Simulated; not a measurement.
**GaMo3: from a guess to a relaxed structure**

Where does this trial cell of GaMo3 go when cell and atoms are let free?

Method: DFT PBE, scalar-relativistic, plane waves, PAW.

## 1. The starting structure

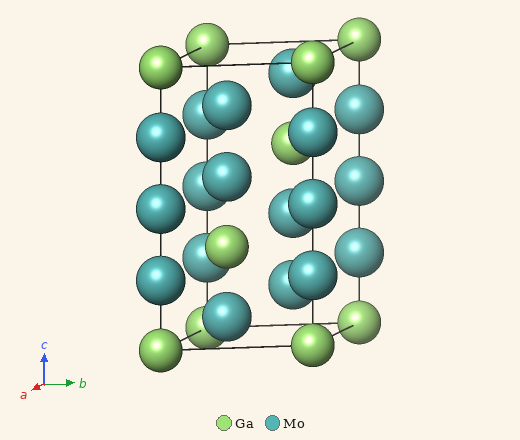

The starting structure, seen slightly off an axis (gallium green, molybdenum teal). Atoms on the faces are drawn again on the opposite ones. The cell drawn here is the conventional one.

Structure file:

```cif
data_structure
_symmetry_space_group_name_H-M 'R-3m:H'
_symmetry_Int_Tables_number 166
_cell_length_a 5.0943
_cell_length_b 5.0943
_cell_length_c 9.3607
_cell_angle_alpha 90.000
_cell_angle_beta 90.000
_cell_angle_gamma 120.000
_cell_volume 210.38
loop_
_atom_site_label
_atom_site_type_symbol
_atom_site_symmetry_multiplicity
_atom_site_Wyckoff_symbol
_atom_site_fract_x
_atom_site_fract_y
_atom_site_fract_z
_atom_site_occupancy
Ga1 Ga 3 a 0.00000 0.00000 0.00000 1
Mo1 Mo 6 c 0.33333 0.66667 0.41952 1
Mo2 Mo 3 b 0.33333 0.66667 0.16667 1
```

The cell is invented: random cell by space group and Wyckoff sites (R-3m, No. 166). The dimensions are guesses.

## 2. Probe: one point on a coarse mesh

Contents of input.yaml:

```yaml
crystal:
  lattice:
    - [2.54716464, 1.47060619, 3.12021773]
    - [-2.54716464, 1.47060619, 3.12021773]
    - [0.0, -2.94121238, 3.12021773]
  atoms:
    - { symbol: Ga, position: [0.0, 0.0, 0.0] }
    - { symbol: Mo, position: [0.75285313, 0.75285313, 0.75285313] }
    - { symbol: Mo, position: [0.24714687, 0.24714687, 0.24714687] }
    - { symbol: Mo, position: [0.5, 0.5, 0.5] }
basis:
  ecutwfc: 420
kpoints:
  mp_grid: { grid: [6, 6, 6] }
hamiltonian:
  xc: pbe
scf:
  occupations: { method: gaussian, width: 0.1 }
  lower_state_search: "off"
output:
  forces: true
  stress: true
  eigenvalues: true
```

Command:

```sh
$ dft run input.yaml --threads 1 --pin off --max-ram 2560MiB --backend cpu --events-out ev --progress --plain --runs-dir out
```

Output (excerpt; [...] marks lines left out):

```text
[...]
SCF converged after 7 iterations
Free energy (F): -18647.947768 eV
[...]
E sigma→0 (E₀):  -18647.937920 eV
Entropy (-TS):   -0.019697 eV (-4.924 meV/atom)
Fermi energy:    16.253308 eV
[...]
--- Forces (eV/Å), atoms counted from 1 ---
  atom   1  Ga    -0.00000000     0.00000000     0.00000000
  atom   2  Mo     0.00000000     0.00000000    -1.91977507
  atom   3  Mo     0.00000000    -0.00000000     1.91977507
  atom   4  Mo     0.00000000     0.00000000    -0.00000000
[...]
--- Stress (GPa, compression-positive) ---
      -25.636408       0.000000       0.000000
        0.000000     -25.636408      -0.000000
        0.000000      -0.000000      35.975348
  P = ⅓ Tr σ = -5.0992 GPa (-50.992 kbar)
--- Band table (eV; the first three rows and the last of 32) ---
[...]
```

Run time: 3.2 s. Hardware: 1 thread of Arm Neoverse V2, shared host; peak memory 0.35 GiB.

The probe gives pressure -5.1 GPa, largest force 1.92 eV/Å, gap on this mesh none (metal). A cheap, loose relaxation comes first.

## 3. Coarse relaxation

Changes to input.yaml since step 2:

```diff
@@ -23 +23,6 @@
   eigenvalues: true
+relax:
+  adjacent_minimum: "off"
+  f_tol: 0.04
+  max_steps: 70
+  cell: { stress_tol: 0.4 }
```

Command:

```sh
$ dft run input.yaml --threads 1 --pin off --max-ram 2560MiB --backend cpu --events-out ev --progress --plain --runs-dir out
```

Output:

```text
Warning: RAYON_NUM_THREADS=1 ignored (pool sized by the plan → 1); use --threads N
Engine: dft, aarch64-unknown-linux-gnu
Pseudopotentials: kind: paw
Pseudopotential: Ga, paw, valence charge 13, recommended cutoff 420 eV (normal), Ga.paw
Pseudopotential: Mo, paw, valence charge 14, recommended cutoff 420 eV (normal), Mo.paw
Functional definition: PBE
  parameter kappa = 0.804
  parameter beta = 0.06672455060314922
  exchange = pbe_x(kappa = kappa, mu = beta*pi^2/3)
  correlation = pbe_c(beta = beta)
Crystal: 4 atoms, lattice volume = 70.128 Å³
Basis set: ecut = 420 eV, 1379 PW (Γ), exchange–correlation on 60×60×60 points (8 copies of the dense FFT grid, shifted against one another)
Bands: 33, of which v1, the nominal top of the filled ones, is band 28 counted from 1 (27 counted from 0)
Symmetry: 12 space group operations
Space group: R-3m (ITA 166), of the structure as read, at distance tolerance 4.1e-5 Å
k-points: 32 of 216
Non-local potential: Ga, projectors of the file, l = 0: 2, l = 1: 2, l = 2: 3, l = 3: 1
Non-local potential: Mo, projectors of the file, l = 0: 3, l = 1: 2, l = 2: 2, l = 3: 1
PAW form: soft (Blöchl's): semilocal exchange-correlation on the pseudo side does not see the compensation charge
PAW one-centre angular grid: Ga, 590 points (default); XC on 64 Gauss nodes
PAW one-centre angular grid: Mo, 590 points (default); XC on 64 Gauss nodes
Initial density: superposition of atomic densities (neutral atoms: chi_scale 0, normalization atom), corrected by the library's trained network
Initial wavefunctions: pseudopotential atomic-orbital guess
Functional: x = pbe(κ = 0.804, μ = 0.2195149727645171), c = pbe(β = 0.06672455060314922)
SCF iter   1: F=—  HF=-18647.955822 eV  |F-HF|=—  |Δ(HF+E_count)|=         —  Δρ=1.07e-2  dr2=5.83e-2  ethr=1.77e-3  ⟨swp⟩=5.3  Hψ=3708  notcnv=0
preconditioner: auto → Kerker (q_TF=auto, 2.620 Å⁻¹)  [metal: Δε(μ)=0.018 eV  Ē_g=7.918 eV  σ=0.100 eV  W_gap=0.10  n_scr=20 (ndim 8)  ℏωp=24.7 eV  f_vac=0.000  D(μ)=3.68/eV (n_scr^D=32)]
SCF iter   2: F=—  HF=-18647.949569 eV  |F-HF|=—  |Δ(HF+E_count)|=   6.25e-3  Δρ=5.20e-3  dr2=1.33e-2  ethr=1.06e-4  ⟨swp⟩=1.0  Hψ=1312  notcnv=0
SCF iter   3: F=—  HF=-18647.947999 eV  |F-HF|=—  |Δ(HF+E_count)|=   1.57e-3  Δρ=1.01e-3  dr2=4.35e-4  ethr=2.42e-5  ⟨swp⟩=2.5  Hψ=1805  notcnv=0
SCF iter   4: F=—  HF=-18647.947768 eV  |F-HF|=—  |Δ(HF+E_count)|=   2.31e-4  Δρ=4.82e-4  dr2=8.57e-5  ethr=7.92e-7  ⟨swp⟩=2.0  Hψ=1472  notcnv=0
SCF iter   5: F=—  HF=-18647.947767 eV  |F-HF|=—  |Δ(HF+E_count)|=   8.05e-7  Δρ=1.17e-4  dr2=7.03e-6  ethr=1.56e-7  ⟨swp⟩=2.0  Hψ=1240  notcnv=0
SCF iter   6: F=—  HF=-18647.947768 eV  |F-HF|=—  |Δ(HF+E_count)|=   1.34e-6  Δρ=2.35e-5  dr2=2.44e-7  ethr=1.28e-8  ⟨swp⟩=2.6  Hψ=1730  notcnv=0
SCF iter   7: F=-18647.947768 eV  HF=-18647.947768 eV  |F-HF|=5.93e-9  |Δ(HF+E_count)|=   2.19e-8  Δρ=4.28e-6  dr2=1.44e-8  ethr=1.82e-10  ⟨swp⟩=5.2  Hψ=3455  notcnv=0
SCF 1 converged in 7 iterations: F = -18647.947768 eV  dr2 = 1.44e-8
relax step   1: F+E_penalty+E_count = -18647.94776837 eV  Δ(F+E_penalty+E_count) = +0.000e0 eV  max|allowed force component| = 1.920e0 eV/Å  Δτ_max = 0.0000 Å  P = -5.099 GPa  Ω = 70.128 Å³  (7 SCF iters, dr2 threshold 1.00e-7 eV, accepted)
Crystal: 4 atoms, lattice volume = 65.550 Å³
Basis set: ecut = 420 eV, 1253 PW (Γ), exchange–correlation on 60×60×60 points (8 copies of the dense FFT grid, shifted against one another)
Initial density: handed on by an earlier stage of this run
Initial wavefunctions: those handed on with the density
iter 1 solved again at ethr=1.33e-4 eV; its pass at ethr=3.10e-3 eV (dr2=7.31e-2 eV) is discarded
SCF iter   1: F=—  HF=-18649.427912 eV  |F-HF|=—  |Δ(HF+E_count)|=         —  Δρ=1.37e-2  dr2=7.40e-2  ethr=1.33e-4  ⟨swp⟩=1.7  Hψ=6131  notcnv=0
preconditioner: auto → Kerker (q_TF=auto, 2.650 Å⁻¹)  [metal: Δε(μ)=0.021 eV  Ē_g=8.091 eV  σ=0.100 eV  W_gap=0.12  n_scr=20 (ndim 8)  ℏωp=25.5 eV  f_vac=0.000  D(μ)=3.56/eV (n_scr^D=32)]
SCF iter   2: F=—  HF=-18649.415616 eV  |F-HF|=—  |Δ(HF+E_count)|=   1.23e-2  Δρ=7.79e-3  dr2=2.36e-2  ethr=1.33e-4  ⟨swp⟩=1.0  Hψ=1057  notcnv=0
SCF iter   3: F=—  HF=-18649.411865 eV  |F-HF|=—  |Δ(HF+E_count)|=   3.75e-3  Δρ=1.30e-3  dr2=8.49e-4  ethr=4.29e-5  ⟨swp⟩=2.0  Hψ=1649  notcnv=0
SCF iter   4: F=—  HF=-18649.411433 eV  |F-HF|=—  |Δ(HF+E_count)|=   4.32e-4  Δρ=6.11e-4  dr2=1.50e-4  ethr=1.54e-6  ⟨swp⟩=3.0  Hψ=1918  notcnv=0
SCF iter   5: F=—  HF=-18649.411393 eV  |F-HF|=—  |Δ(HF+E_count)|=   3.97e-5  Δρ=1.68e-4  dr2=1.30e-5  ethr=2.72e-7  ⟨swp⟩=2.5  Hψ=1615  notcnv=0
SCF iter   6: F=-18649.411392 eV  HF=-18649.411392 eV  |F-HF|=8.48e-8  |Δ(HF+E_count)|=   1.09e-6  Δρ=2.49e-5  dr2=3.50e-7  ethr=7.27e-10  ⟨swp⟩=5.8  Hψ=5978  notcnv=0
SCF 2 converged in 6 iterations: F = -18649.411392 eV  dr2 = 3.50e-7
relax step   2: F+E_penalty+E_count = -18649.41139205 eV  Δ(F+E_penalty+E_count) = -1.464e0 eV  max|allowed force component| = 3.751e-2 eV/Å  Δτ_max = 0.0503 Å  P = -2.227 GPa  Ω = 65.550 Å³  energy of the carried Pulay correction = +1.319e-3 eV  (6 SCF iters, dr2 threshold 4.00e-7 eV, accepted)
Crystal: 4 atoms, lattice volume = 61.665 Å³
Basis set: ecut = 420 eV, 1211 PW (Γ), exchange–correlation on 60×60×60 points (8 copies of the dense FFT grid, shifted against one another)
iter 1 solved again at ethr=3.06e-4 eV; its pass at ethr=3.10e-3 eV (dr2=1.68e-1 eV) is discarded
SCF iter   1: F=—  HF=-18650.379335 eV  |F-HF|=—  |Δ(HF+E_count)|=         —  Δρ=1.75e-2  dr2=1.69e-1  ethr=3.06e-4  ⟨swp⟩=2.0  Hψ=6967  notcnv=0
preconditioner: auto → Kerker (q_TF=auto, 2.677 Å⁻¹)  [metal: Δε(μ)=0.021 eV  Ē_g=8.280 eV  σ=0.100 eV  W_gap=0.12  n_scr=14 (ndim 8)  ℏωp=26.3 eV  f_vac=0.000  D(μ)=2.26/eV (n_scr^D=14)]
SCF iter   2: F=—  HF=-18650.354375 eV  |F-HF|=—  |Δ(HF+E_count)|=   2.50e-2  Δρ=9.67e-3  dr2=5.27e-2  ethr=3.06e-4  ⟨swp⟩=1.1  Hψ=1067  notcnv=0
SCF iter   3: F=—  HF=-18650.346169 eV  |F-HF|=—  |Δ(HF+E_count)|=   8.21e-3  Δρ=1.60e-3  dr2=1.06e-3  ethr=9.57e-5  ⟨swp⟩=2.2  Hψ=1724  notcnv=0
SCF iter   4: F=—  HF=-18650.346373 eV  |F-HF|=—  |Δ(HF+E_count)|=   2.04e-4  Δρ=7.34e-4  dr2=2.13e-4  ethr=1.94e-6  ⟨swp⟩=3.0  Hψ=2034  notcnv=0
SCF iter   5: F=—  HF=-18650.346157 eV  |F-HF|=—  |Δ(HF+E_count)|=   2.16e-4  Δρ=2.55e-4  dr2=4.91e-5  ethr=3.87e-7  ⟨swp⟩=3.0  Hψ=1698  notcnv=0
SCF iter   6: F=—  HF=-18650.346151 eV  |F-HF|=—  |Δ(HF+E_count)|=   5.86e-6  Δρ=7.15e-5  dr2=1.80e-6  ethr=8.92e-8  ⟨swp⟩=2.0  Hψ=1636  notcnv=0
SCF iter   7: F=-18650.346152 eV  HF=-18650.346152 eV  |F-HF|=2.21e-8  |Δ(HF+E_count)|=   2.66e-7  Δρ=8.74e-6  dr2=3.70e-8  ethr=7.27e-10  ⟨swp⟩=7.5  Hψ=5613  notcnv=0
SCF 3 converged in 7 iterations: F = -18650.346152 eV  dr2 = 3.70e-8
relax step   3: F+E_penalty+E_count = -18650.34615170 eV  Δ(F+E_penalty+E_count) = -9.348e-1 eV  max|allowed force component| = 2.922e-2 eV/Å  Δτ_max = 0.0152 Å  P = +3.589 GPa  Ω = 61.665 Å³  energy of the carried Pulay correction = +2.510e-3 eV  (7 SCF iters, dr2 threshold 4.00e-7 eV, accepted)
[... 12 lines left out ...]
relax step   4: F+E_penalty+E_count = -18650.62165783 eV  Δ(F+E_penalty+E_count) = -2.755e-1 eV  max|allowed force component| = 2.142e-1 eV/Å  Δτ_max = 0.0187 Å  P = +0.541 GPa  Ω = 61.991 Å³  energy of the carried Pulay correction = +2.408e-3 eV  (7 SCF iters, dr2 threshold 4.00e-7 eV, accepted)
[... 11 lines left out ...]
relax step   5: F+E_penalty+E_count = -18650.65592178 eV  Δ(F+E_penalty+E_count) = -3.426e-2 eV  max|allowed force component| = 5.404e-2 eV/Å  Δτ_max = 0.0091 Å  P = +2.195 GPa  Ω = 61.460 Å³  energy of the carried Pulay correction = +2.575e-3 eV  (6 SCF iters, dr2 threshold 4.00e-7 eV, accepted)
[... 12 lines left out ...]
relax step   6: F+E_penalty+E_count = -18650.66257763 eV  Δ(F+E_penalty+E_count) = -6.656e-3 eV  max|allowed force component| = 8.889e-3 eV/Å  Δτ_max = 0.0034 Å  P = -0.357 GPa  Ω = 62.149 Å³  energy of the carried Pulay correction = +2.358e-3 eV  (6 SCF iters, dr2 threshold 4.00e-7 eV, accepted)
[... 13 lines left out ...]
relax step   7: F+E_penalty+E_count = -18650.66287828 eV  Δ(F+E_penalty+E_count) = -3.007e-4 eV  max|allowed force component| = 3.183e-4 eV/Å  Δτ_max = 0.0012 Å  P = -0.010 GPa  Ω = 62.047 Å³  energy of the carried Pulay correction = +2.390e-3 eV  (6 SCF iters, dr2 threshold 4.00e-7 eV, accepted)
[... 10 lines left out ...]
relax step   8: F+E_penalty+E_count = -18650.66787162 eV  Δ(F+E_penalty+E_count) = -4.993e-3 eV  max|allowed force component| = 1.845e-3 eV/Å  Δτ_max = 0.0000 Å  P = +0.201 GPa  Ω = 62.047 Å³  stress off target by 6.42e-1 GPa  SCF on the basis re-selected at this cell (its energy is not comparable with the rows above)  (6 SCF iters)
[... 14 lines left out ...]
relax step   9: F+E_penalty+E_count = -18650.66830100 eV  Δ(F+E_penalty+E_count) = -4.294e-4 eV  max|allowed force component| = 3.422e-4 eV/Å  Δτ_max = 0.0009 Å  P = +0.006 GPa  Ω = 62.102 Å³  energy of the carried Pulay correction = -1.872e-5 eV  (6 SCF iters, dr2 threshold 4.00e-7 eV, accepted)
iter 1 solved again at ethr=3.06e-8 eV; its pass at ethr=3.10e-3 eV (dr2=1.68e-5 eV) is discarded
SCF iter   1: F=—  HF=-18650.668318 eV  |F-HF|=—  |Δ(HF+E_count)|=         —  Δρ=3.63e-5  dr2=2.05e-8  ethr=3.06e-8  ⟨swp⟩=3.1  Hψ=6421  notcnv=0
preconditioner: auto → Kerker (q_TF=auto, 2.674 Å⁻¹)  [metal: Δε(μ)=0.023 eV  Ē_g=8.191 eV  σ=0.100 eV  W_gap=0.13  n_scr=14 (ndim 8)  ℏωp=26.2 eV  f_vac=0.000  D(μ)=5.20/eV (n_scr^D=58)]
SCF iter   2: F=—  HF=-18650.668320 eV  |F-HF|=—  |Δ(HF+E_count)|=   2.77e-6  Δρ=1.85e-5  dr2=5.44e-9  ethr=3.72e-11  ⟨swp⟩=2.0  Hψ=1820  notcnv=0
iter 3 did not close the SCF: its close was put off for the readings that it lacked (scf_convergence_deferred on its scf_iter line)
SCF iter   3: F=-18650.668321 eV  HF=-18650.668321 eV  |F-HF|=2.19e-9  |Δ(HF+E_count)|=   3.71e-7  Δρ=1.73e-6  dr2=1.83e-10  ethr=9.89e-12  ⟨swp⟩=2.0  Hψ=1258  notcnv=0
iter 4 did not close the SCF: its close was put off for the readings that it lacked (scf_convergence_deferred on its scf_iter line)
SCF iter   4: F=-18650.668321 eV  HF=-18650.668321 eV  |F-HF|=2.55e-11  |Δ(HF+E_count)|=   2.63e-9  Δρ=2.78e-7  dr2=3.47e-11  ethr=1.00e-12  ⟨swp⟩=2.0  Hψ=1248  notcnv=0
iter 5 did not close the SCF: its close was put off for the readings that it lacked (scf_convergence_deferred on its scf_iter line)
SCF iter   5: F=-18650.668321 eV  HF=-18650.668321 eV  |F-HF|=3.64e-12  |Δ(HF+E_count)|=  3.64e-12  Δρ=1.37e-7  dr2=7.72e-12  ethr=1.00e-12  ⟨swp⟩=1.0  Hψ=1056  notcnv=0
iter 6 did not close the SCF: its close was put off for the readings that it lacked (scf_convergence_deferred on its scf_iter line)
SCF iter   6: F=-18650.668321 eV  HF=-18650.668321 eV  |F-HF|=0.00e0  |Δ(HF+E_count)|=  3.64e-12  Δρ=2.20e-8  dr2=2.13e-13  ethr=1.00e-12  ⟨swp⟩=1.0  Hψ=1056  notcnv=0
SCF iter   7: F=-18650.668321 eV  HF=-18650.668321 eV  |F-HF|=3.64e-12  |Δ(HF+E_count)|=    0.00e0  Δρ=6.37e-9  dr2=1.39e-14  ethr=1.00e-12  ⟨swp⟩=1.2  Hψ=2259  notcnv=0
SCF 10 converged in 7 iterations: F = -18650.668321 eV  dr2 = 1.39e-14
relax step  10: F+E_penalty+E_count = -18650.66832075 eV  Δ(F+E_penalty+E_count) = -1.975e-5 eV  max|allowed force component| = 3.446e-4 eV/Å  Δτ_max = 0.0000 Å  P = +0.006 GPa  Ω = 62.102 Å³  stress off target by 3.96e-2 GPa  SCF on the basis re-selected at this cell (its energy is not comparable with the rows above)  (7 SCF iters)
basis re-selected at this cell: Δ(F+E_penalty+E_count) = -1.975e-5 eV, ΔP = -0.000 GPa vs the last step (what re-selecting the basis moved, of the pressure what is left beyond the Pulay correction that the steps carried, after the strain that the cell walked since its last selection, with what the two solves' SCF thresholds leave and, on support functions, any second-order correction that the steps lacked; it is no measure of the basis error at this ecutwfc). This SCF's stress stands 3.96e-2 GPa from its target on what of the cell is left free (relax.cell.stress_tol is 4.00e-1 GPa) and its largest allowed force component is 3.45e-4 eV/Å (relax.f_tol is 4.00e-2 eV/Å): within both
SCF converged after 7 iterations
Free energy (F): -18650.668321 eV
Harris-Foulkes:  -18650.668321 eV  (|F-HF|=3.64e-12)
Internal energy: -18650.642307 eV  (E = F + TS)
E sigma→0 (E₀):  -18650.655314 eV
Entropy (-TS):   -0.026014 eV (-6.503 meV/atom)
Fermi energy:    18.857982 eV
--- Per-component energies (eV) ---
  E_band       = -162.853879
  E_kinetic    = 1440.752558
  E_local      = -3981.156049  (includes V_loc(G=0)·N_el)
  E_nonlocal   = 853.930018
  E_hartree    = 1556.136965
  E_xc         = -620.095280
  E_vxc        = -745.828944  (∫ρ·V_xc dr)
  E_paw        = -11592.724848  (= ΣΔE_a)
  E_vpaw       = -842.825411  (= ΣTr[D̂ρ^β])
  E_aug_tail   = 0.000015  (compensation charges beyond the density's cutoff)
  E_ewald      = -6307.485687
  E_smearing   = -0.026014  (= −TS)
  E_closure    = 0.000000  (closes the sum)
  Σ components = -18650.668321   (vs F -18650.668321, Δ=0.00e0)
--- Forces (eV/Å), atoms counted from 1 ---
  atom   1  Ga    -0.00000000     0.00000000    -0.00000000
  atom   2  Mo     0.00000000    -0.00000000     0.00034455
  atom   3  Mo    -0.00000000     0.00000000    -0.00034455
  atom   4  Mo     0.00000000    -0.00000000     0.00000000
  max |Σ_I F_I| component: 1.85e-17 eV/Å
--- Stress (GPa, compression-positive) ---
       -0.010487       0.000000       0.000000
        0.000000      -0.010487       0.000000
        0.000000       0.000000       0.039640
  P = ⅓ Tr σ = 0.0062 GPa (0.062 kbar)
--- Band table (eV; the first three rows and the last of 32) ---
  k-point 0: bands = ["-42.2395", "-41.7829", "-41.7779", "-16.4661", "-16.4648", "-16.4648", "-16.0495", "-16.0494", "-16.0494", "-15.6393", "-15.6393", "-15.6386", "4.3687", "4.3688", "4.3688", "4.3806", "4.3806", "9.7005", "14.8263", "14.8263", "15.2563", "15.2563", "15.2580", "17.0288", "17.0300", "17.0300", "20.7242", "20.7242", "20.7257", "20.9377", "20.9377", "21.6454", "21.6454"]
  k-point 1: bands = ["-42.2281", "-41.7877", "-41.7851", "-16.4947", "-16.4934", "-16.4920", "-16.0187", "-16.0185", "-15.9679", "-15.6964", "-15.6409", "-15.6403", "4.3637", "4.3675", "4.3676", "4.3856", "4.3856", "10.0595", "14.6794", "14.6802", "14.9060", "15.7613", "15.7624", "16.9799", "16.9805", "16.9825", "19.7087", "20.0826", "20.0836", "20.8481", "20.8493", "21.6516", "21.6519"]
  k-point 2: bands = ["-42.2037", "-41.8052", "-41.7931", "-16.5427", "-16.5415", "-16.5001", "-15.9672", "-15.9671", "-15.8927", "-15.7690", "-15.6434", "-15.6427", "4.3543", "4.3651", "4.3652", "4.3952", "4.3953", "10.9351", "14.3947", "14.7757", "14.7771", "16.2180", "16.2185", "16.3267", "17.2214", "17.2224", "18.9877", "19.0288", "19.0290", "20.7710", "20.7731", "21.2121", "21.2124"]
  k-point 31: bands = ["-42.1904", "-41.8154", "-41.7968", "-16.5626", "-16.5626", "-16.4864", "-15.9449", "-15.9449", "-15.9430", "-15.7355", "-15.6440", "-15.6440", "4.3502", "4.3640", "4.3640", "4.4000", "4.4000", "11.5713", "13.8611", "14.9227", "14.9227", "16.2148", "16.2271", "16.2271", "17.6057", "17.6057", "18.5220", "18.5220", "18.8246", "20.7615", "20.7615", "20.8372", "20.8372"]
--- Relaxed structure (8 steps of the walk, 8 accepted, 2 SCFs on fresh bases) ---
  F+E_penalty+E_count = -18650.66832075 eV   max|allowed force component| = 3.446e-4 eV/Å   (the final SCF, on the basis selected at the relaxed cell)
  cell:  # Å, volume = 62.1022 Å³
    - [2.222791581727339, 1.2833293180627134, 3.628429850383873]
    - [-2.222791581727339, 1.2833293180627134, 3.628429850383873]
    - [-3.216285069482459e-33, -2.566658636125427, 3.628429850383873]
  atoms:
    - { symbol: Ga, position: [-9.94671340719877e-34, -9.78229945129894e-34, -9.898611022284257e-34] }
    - { symbol: Mo, position: [0.7499897185167548, 0.7499897185167548, 0.749989718516755] }
    - { symbol: Mo, position: [0.25001028148324467, 0.25001028148324467, 0.2500102814832447] }
    - { symbol: Mo, position: [0.49999999999999983, 0.49999999999999983, 0.49999999999999994] }
```

It took 40 s on 1 thread of Arm Neoverse V2, shared host; peak memory 0.37 GiB.

The steps of the relaxation:

```
step  E - E(step 1) (eV/cell)  largest force component (eV/Å)  pressure (GPa)  volume (Å³)
   1                   0.0000                          1.9198           -5.10        70.13
   2                  -1.4636                          0.0375           -2.23        65.55
   3                  -2.3984                          0.0292            3.59        61.66
   4                  -2.6739                          0.2142            0.54        61.99
   5                  -2.7082                          0.0540            2.20        61.46
   6                  -2.7148                          0.0089           -0.36        62.15
   7                  -2.7151                          0.0003           -0.01        62.05
   8                  -2.7201                          0.0018            0.20        62.05
   9                  -2.7205                          0.0003            0.01        62.10
  10                  -2.7206                          0.0003            0.01        62.10
```

Step 1 is the start. Steps 8, 10 each repeat the geometry before them on a plane-wave basis chosen anew, so the energy can jump there without any move.

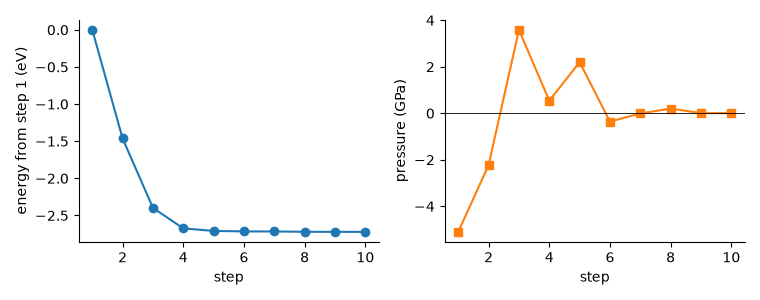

Energy and pressure along the relaxation.

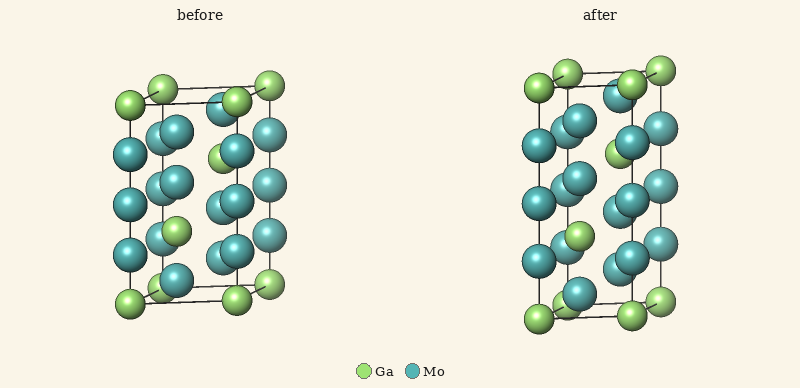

Before and after, at one scale.

Lengths and angles in the start's conventional setting:

|  | before | after | change |
| --- | --- | --- | --- |
| a (Å) | 5.094 | 4.446 | -12.7 % |
| b (Å) | 5.094 | 4.446 | -12.7 % |
| c (Å) | 9.361 | 10.885 | +16.3 % |
| volume (Å³/atom) | 17.53 | 15.53 | -11.4 % |
| shortest distance (Å) | 2.313 | 2.721 | +17.6 % |
| space group (0.01 Å) | R-3m | Fm-3m | changed |

The run keeps the 12 symmetry operations of the start, so it could not have lowered the symmetry.

[end of part 1 of 2]
